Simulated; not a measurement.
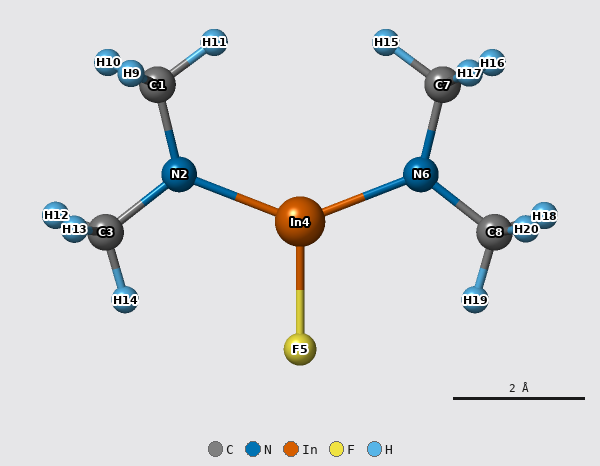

Figure 1. The structure as given in the input (ball-and-stick view, seen on its broad side; atoms are numbered from 1 in the order of the input). Sticks mark near contacts.

## What a change does: single-point calculation on C4H12FInN2

System: C4H12FInN2, SMILES C[N](C)[In]([F])[N](C)C.
Method of run A: RKS SPW92 (LDA)/def2-TZVPP.

The geometry comes from this level: PBE0-D4/def2-TZVP. Text and figures count atoms from 1; the logs count them from 0 in places.

Input, run A:
```yaml
crystal:
  periodic: [false, false, false]
  atoms:
    - {symbol: C, position_ang: [2.125270, -1.317129, -0.515625]}
    - {symbol: N, position_ang: [1.321867, -0.382101, -1.258448]}
    - {symbol: C, position_ang: [1.991042, 0.148705, -2.420484]}
    - {symbol: In, position_ang: [-0.270019, 0.554127, -0.503734]}
    - {symbol: F, position_ang: [-0.925491, 1.935486, -1.737665]}
    - {symbol: N, position_ang: [-1.549521, 0.274140, 1.001197]}
    - {symbol: C, position_ang: [-1.266235, -0.548125, 2.147997]}
    - {symbol: C, position_ang: [-2.626120, 1.208352, 1.220166]}
    - {symbol: H, position_ang: [3.056716, -0.870248, -0.132727]}
    - {symbol: H, position_ang: [2.414763, -2.166906, -1.151303]}
    - {symbol: H, position_ang: [1.578178, -1.724503, 0.338097]}
    - {symbol: H, position_ang: [2.243766, -0.660073, -3.121656]}
    - {symbol: H, position_ang: [2.930797, 0.663655, -2.166290]}
    - {symbol: H, position_ang: [1.351425, 0.859111, -2.947499]}
    - {symbol: H, position_ang: [-0.469730, -1.266196, 1.938160]}
    - {symbol: H, position_ang: [-2.156361, -1.125958, 2.437346]}
    - {symbol: H, position_ang: [-0.963162, 0.038377, 3.030039]}
    - {symbol: H, position_ang: [-3.559041, 0.673039, 1.449607]}
    - {symbol: H, position_ang: [-2.800850, 1.816412, 0.330671]}
    - {symbol: H, position_ang: [-2.427293, 1.889837, 2.062151]}
basis:
  gaussian: {orbitals: def2-TZVPP}
hamiltonian: {xc: lda}
output: {orbitals: {seedname: orbitals}}
```

Launched with:
```bash
dft run in.yaml --threads 4 --pin off --events-out ev --progress --plain --max-ram 66560MiB --backend cuda --devices 0, --max-vram 37GiB
```

Hardware: 4 CPU threads, shared host.

Output (run A):
```
Functional definition: SPW92
  exchange = slater_x
  correlation = pw_c
2282 factors; their error is unknown
mean field evaluation 1: about -15091.8176 eV, gradient 1.3e2 eV
mean field evaluation 2: about -14928.1438 eV, gradient 2.6e2 eV
mean field evaluation 4: about -15125.5724 eV, gradient 3.9e1 eV
mean field evaluation 8: about -15127.8193 eV, gradient 3.6e-1 eV
mean field evaluation 16: about -15127.7739 eV, gradient 6.2e-3 eV
mean field -15127.77392331 eV, -555.9354377080 hartree, gradient 3.5e-5 eV, S^2 0.000000; 0 other end points of the search recorded, 0 dependent functions left out
reference -15127.77399237 eV, -555.9354402459 hartree; 40, 40 occupied and 395, 395 virtual orbitals, 2282 factors
Total energy: -15127.77399237 eV, -555.9354402459 hartree
```

Run B used a changed input.

The two runs side by side:

| quantity | run A | run B |
| --- | --- | --- |
| outcome | converged | converged |
| total energy (hartree) | −555.935440 | −559.158984 |
| HOMO (eV) | −4.92 | −8.36 |
| LUMO (eV) | −2.43 | 0.76 |
| basis functions | 435 | 435 |
| wall time (shared host) | 4.2 s | 4.5 s |

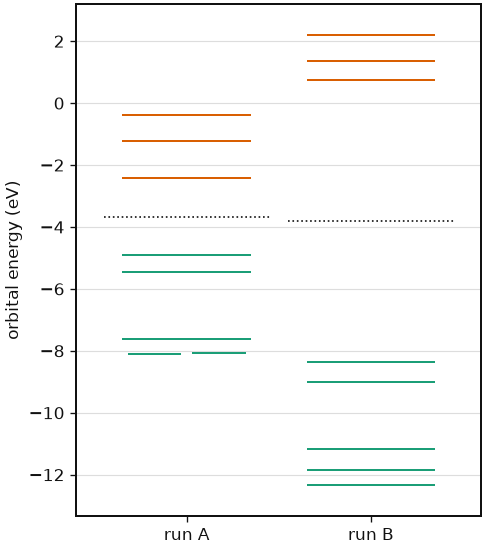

Figure 2. The five highest filled and three lowest empty orbital energies of the two runs; the dotted lines part filled from empty levels. The HOMO–LUMO gap is 2.49 eV in run A and 9.12 eV in run B.

What was changed in the input?

The change (lines with − go, lines with + come):
```diff
-hamiltonian: {xc: lda}
+hamiltonian: {xc: {name: wB97X-V}}
```

The total energies belong to different methods, so their difference says nothing on which is more stable or more accurate. The HOMO goes from −4.92 to −8.36 eV. The LUMO goes from −2.43 to 0.76 eV.

Output (run B):
```
Functional definition: wB97X-V
  parameter omega = 0.3/bohr
  parameter cx = 0.167
  parameter cx1 = 0.603
  parameter cx2 = 1.194
  parameter css0 = 0.556
  parameter css1 = -0.257
  parameter cos0 = 1.219
  parameter cos1 = -1.850
  parameter b = 6.0
  parameter c = 0.01
  exchange = spin_sum(e_x_unif_sr(omega)*poly(b97_u_x, 1 - cx, cx1, cx2)) + cx*exact_x_sr(omega) + exact_x_lr(omega)
  correlation = spin_sum(e_c_pw_same_spin*poly(b97_u_same, css0, css1))
      + integral(e_c_pw_opposite_spin*poly(b97_u_opposite, cos0, cos1)) + vv10(b, c)
2346 factors; their error is unknown
582 factors; integrals over basis functions are off by at most 7.3e-6 eV
mean field evaluation 1: about -15204.1546 eV, gradient 7.5e1 eV
mean field evaluation 2: about -15203.7118 eV, gradient 8.2e1 eV
mean field evaluation 4: about -15215.4518 eV, gradient 2.8e0 eV
mean field evaluation 8: about -15215.4835 eV, gradient 8.6e-2 eV
mean field evaluation 16: about -15215.4911 eV, gradient 1.7e-4 eV
mean field -15215.49108565 eV, -559.1589839675 hartree, gradient 7.9e-5 eV, S^2 0.000000; 0 other end points of the search recorded, 0 dependent functions left out
reference -15215.49108232 eV, -559.1589838451 hartree; 40, 40 occupied and 395, 395 virtual orbitals, 2346 factors
Total energy: -15215.49108232 eV, -559.1589838451 hartree
```

Hardware for the timed runs behind this: one NVIDIA H100 GPU, with 4 threads of AMD EPYC 7R13. The machines and some GPUs were shared, and the program was a development build.
